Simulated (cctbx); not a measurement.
# Structure factors of MnS: free atoms against the crystal

MnS (space group P6₃mc, No. 186), with a = 4.014 Å and c = 6.463 Å. Static structure factors of the conventional cell, from a PBE density from GPAW (a 450 eV cutoff and 6 × 6 × 3 k-points), are set against those of free spherical atoms at the same places. The cell and the atoms were relaxed with PBE first. The run is spin-polarised and started ferromagnetic.

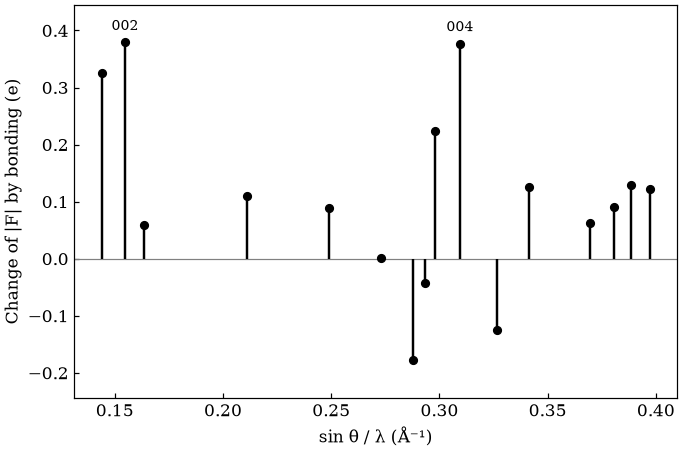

Among the reflections shown the largest change is on 002: |F| goes from 49.23 to 49.61 e, a change of +0.8 %.

```
reflection  d (Å)  free atoms (e)  crystal (e)  change (e)
       100  3.476           33.76        34.09       0.326
       002  3.232           49.23        49.61       0.379
       101  3.061           24.50        24.56       0.059
       102  2.367           21.99        22.10       0.109
       110  2.007           54.53        54.62       0.088
       103  1.831           41.26        41.26       0.001
       200  1.738           25.35        25.17      −0.178
       112  1.705           37.62        37.57      −0.043
```

Unless a measurement is named, the values are calculated.

Measured cost of this study's runs, whether or not they are used above (MnS), on shared hosts:

| program | run | level | atoms | k-mesh | cutoff | hardware | wall time |
| --- | --- | --- | --- | --- | --- | --- | --- |
| GPAW | SCF and density | PBE, spin-polarised | 4 | 6×6×3 | 450 eV | 4 MPI ranks of Arm Neoverse V1 | 13 s |
| cctbx | structure factors | – | – | – | – | 1 thread of Arm Neoverse V1 | 0.29 s |

Each time is that of one step. Some steps read the files of earlier runs, which need not all be listed here.
